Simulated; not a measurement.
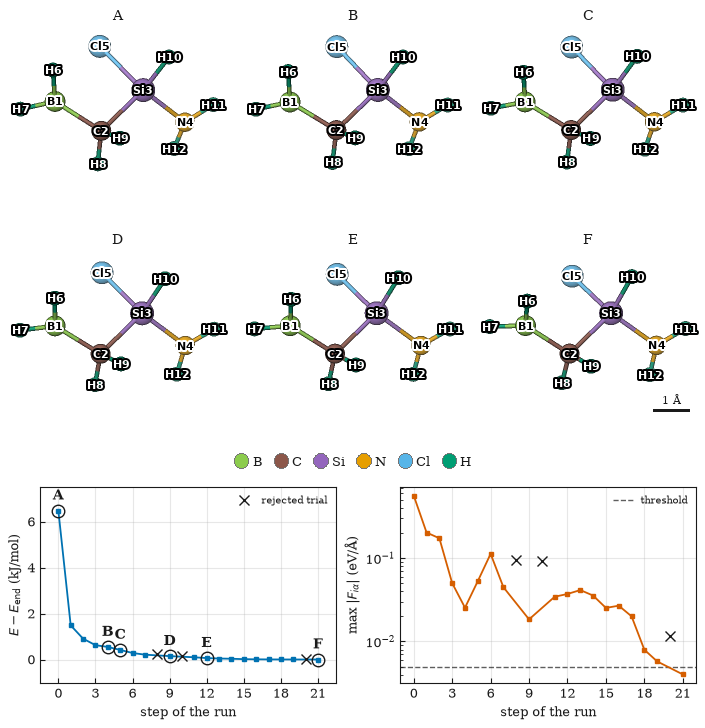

Frames of a relaxation of CH₇BClNSi, marked on the history of the run. Style: ball-and-stick. Shown at a tilt.

The start comes from PBE-D4/def2-SVP.

Level of theory: RKS PBE0-D4/def2-TZVP. Set-up: force threshold 0.005 eV/Å; at most 150 steps.

Q: Describe the path.

A: The largest move after the best rigid fit is that of H6, 0.39 Å. By element the largest moves are H 0.39 Å, Cl 0.36 Å, B 0.16 Å, C 0.14 Å, Si 0.13 Å, N 0.12 Å. Among the contacts that change: Si3–Cl5 2.125 → 2.079 Å, Si3–N4 1.727 → 1.703 Å, B1–H6 1.219 → 1.198 Å, C2–Si3 1.887 → 1.869 Å. Bond angles that change, for instance: B1–C2–Si3 104.6° → 109.5°, Si3–C2–H8 108.3° → 106.2°, C2–Si3–Cl5 105.5° → 107.6°. The energy falls by 6.48 kJ/mol in 18 accepted moves (21 points after the start). Largest force component: 0.56 eV/Å at the start, 0.004 eV/Å at the end. The line search rejected the trial steps at points 8, 10, 20 of the run, counted from 0. From step 0 to 4: Cl5 moves most (0.06 Å), energy −5.93 kJ/mol. From step 4 to 5: H6 moves most (0.05 Å), energy −0.13 kJ/mol. From step 5 to 9: H6 moves most (0.12 Å), energy −0.27 kJ/mol. From step 9 to 12: Cl5 moves most (0.09 Å), energy −0.09 kJ/mol. From step 12 to 21: H6 moves most (0.10 Å), energy −0.06 kJ/mol.

| step | E − E(0), kJ/mol | largest force component, eV/Å | note |
| --- | --- | --- | --- |
| 0 | 0.00 | 0.5623 |  |
| 1 | -4.99 | 0.2032 |  |
| 2 | -5.57 | 0.1733 |  |
| 3 | -5.86 | 0.0501 |  |
| 4 | -5.93 | 0.0254 |  |
| 5 | -6.06 | 0.0530 |  |
| 6 | -6.20 | 0.1127 |  |
| 7 | -6.27 | 0.0448 |  |
| 8 | -6.26 | 0.0955 | rejected |
| 9 | -6.33 | 0.0184 |  |
| 10 | -6.32 | 0.0916 | rejected |
| 11 | -6.38 | 0.0344 |  |
| 12 | -6.42 | 0.0372 |  |
| 13 | -6.44 | 0.0414 |  |
| 14 | -6.45 | 0.0356 |  |
| 15 | -6.46 | 0.0253 |  |
| 16 | -6.47 | 0.0269 |  |
| 17 | -6.48 | 0.0201 |  |
| 18 | -6.48 | 0.0080 |  |
| 19 | -6.48 | 0.0058 |  |
| 20 | -6.48 | 0.0115 | rejected |
| 21 | -6.48 | 0.0040 |  |

Timing: the PBE0-D4/def2-TZVP relaxation behind this (12 atoms in its input) took 72 s (wall time) on 4 threads of Arm Neoverse V2. The command was `dft run in.yaml --threads 4 --pin off --events-out ev --progress --plain --max-ram 10444MiB`. The host was shared, so the time is rough. The program was a development build.
